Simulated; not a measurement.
# MP2/6-311+G(d,p) (accuracy low) run of FK (SMILES [F][K])

What is the energy change on altering one bond length of FK at MP2/6-311+G** (accuracy low)? 

The results are computed with an electronic-structure code.

**1. The system as given**

FK: 2 atoms, total charge 0, spin state singlet. SMILES: `[F][K]`. The shape is that of a PBE0-D4/def2-TZVP optimisation.

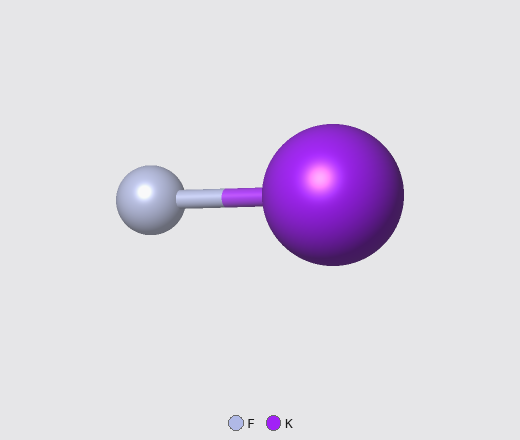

Viewed from a chosen angle; fluorine light blue, potassium purple.

**2. Energy and gradient at MP2/6-311+G(d,p) (accuracy low)**

Input file job.yaml:

```yaml
crystal:
  periodic: [false, false, false]
  atoms:
    - {symbol: F, position_ang: [0.946100, -0.362400, 0.470400]}
    - {symbol: K, position_ang: [-0.916600, 0.302200, -0.466300]}
basis:
  gaussian: {orbitals: 6-311+G_st__st_.json}
correlation: {method: mp2}
accuracy: low
output: {forces: true}
```

The basis set 6-311+G** is read from a file made from the Basis Set Exchange's data (not shown).

Command:

```bash
$ dft run job.yaml --threads 1 --pin off --max-ram 2610MiB --events-out events.jsonl --progress --plain --runs-dir runs
```

Output:

```text
Warning: RAYON_NUM_THREADS=1 ignored (pool sized by the plan → 1); use --threads N
Functional definition: HF
  name "HF"
  exchange = exact_x
  correlation = 0
533 factors; integrals over basis functions are off by at most 6.6e-4 eV
mean field evaluation 1: about -19008.7249 eV, gradient 4.1e1 eV
mean field evaluation 2: about -19008.7257 eV, gradient 4.1e1 eV
mean field evaluation 4: about -19011.5690 eV, gradient 1.2e0 eV
mean field evaluation 8: about -19011.5721 eV, gradient 8.0e-4 eV
mean field -19011.57213494 eV, -698.6623894524 hartree, gradient 5.0e-6 eV, S^2 0.000000; 0 other end points of the search recorded, 0 dependent functions left out
6 core orbitals not correlated: weight in the atoms' cores, before any rotation towards them, 1.000 or more for the frozen orbitals, at most 0.000 for the correlated occupied ones
reference -19011.57213494 eV, -698.6623894524 hartree; 8, 8 occupied and 51, 51 virtual orbitals, 533 factors
second order -10.68365428 eV of doubles, -0.00000000 eV of singles
the calculation of the forces begins
Total energy: -19022.25578921 eV, -699.0550065054 hartree
Atom 0 at     0.946100    -0.362400     0.470400 Å, force     0.273864    -0.097713     0.137719 eV/Å
Atom 1 at    -0.916600     0.302200    -0.466300 Å, force    -0.273864     0.097713    -0.137719 eV/Å
Dipole moment:    -1.590759     0.567573    -0.799948 e Å
```

It took 0.95 s on 1 thread of Arm Neoverse V1, shared host.

**3. The distorted shape, same level**

Input file job.yaml:

```yaml
crystal:
  periodic: [false, false, false]
  atoms:
    - {symbol: F, position_ang: [1.235940, -0.471190, 0.535551]}
    - {symbol: K, position_ang: [-0.897448, 0.386462, -0.276913]}
basis:
  gaussian: {orbitals: 6-311+G_st__st_.json}
correlation: {method: mp2}
accuracy: low
output: {forces: true}
```

The basis set 6-311+G** is read from a file made from the Basis Set Exchange's data (not shown).

Command:

```bash
$ dft run job.yaml --threads 1 --pin off --max-ram 2610MiB --events-out events.jsonl --progress --plain --runs-dir runs
```

Output, shortened:

```text
Warning: RAYON_NUM_THREADS=1 ignored (pool sized by the plan → 1); use --threads N
[... 2 set-up lines as earlier in the session ...]
[...]
533 factors; integrals over basis functions are off by at most 7.8e-4 eV
[...]
mean field -19011.43732833 eV, -698.6574354012 hartree, gradient 3.5e-6 eV, S^2 0.000000; 0 other end points of the search recorded, 0 dependent functions left out
6 core orbitals not correlated: weight in the atoms' cores, before any rotation towards them, 1.000 or more for the frozen orbitals, at most 0.000 for the correlated occupied ones
reference -19011.43732833 eV, -698.6574354012 hartree; 8, 8 occupied and 51, 51 virtual orbitals, 533 factors
second order -10.68843437 eV of doubles, -0.00000000 eV of singles
[...]
Total energy: -19022.12576270 eV, -699.0502281193 hartree
Atom 0 at     1.235940    -0.471190     0.535551 Å, force    -0.957311     0.384852    -0.364575 eV/Å
Atom 1 at    -0.897448     0.386462    -0.276913 Å, force     0.957311    -0.384852     0.364575 eV/Å
Dipole moment:    -1.885225     0.757887    -0.717955 e Å
```

It took 0.91 s on 1 thread of Arm Neoverse V1, shared host.

**4. What came out**

At MP2/6-311+G** (accuracy low), 6 core orbitals frozen:

```
                                                         quantity          value
                                        first shape: total energy  -699.05501 Eh
                  first shape: dipole moment (correlated density)         8.98 D
         first shape: correlation energy (6 core orbitals frozen)     -392.6 mEh
                            first shape: largest force on an atom     0.322 eV/Å
                                    distorted shape: total energy  -699.05023 Eh
              distorted shape: dipole moment (correlated density)        10.35 D
     distorted shape: correlation energy (6 core orbitals frozen)     -392.8 mEh
                        distorted shape: largest force on an atom     1.094 eV/Å
energy change with the F1–K2 bond stretched from 2.188 to 2.439 Å       0.130 eV
```

What this shows: With the F1–K2 bond stretched from 2.188 to 2.439 Å the energy rises by 0.13 eV (3.0 kcal/mol). The first shape isn't relaxed at this level, so the change isn't measured from a minimum. The largest force (first shape) is 0.32 eV/Å: the shape isn't a stationary point for this species at this level. The accuracy setting (first shape) is loose, so the last digits carry no meaning. The accuracy setting (distorted shape) is loose, so the last digits carry no meaning.
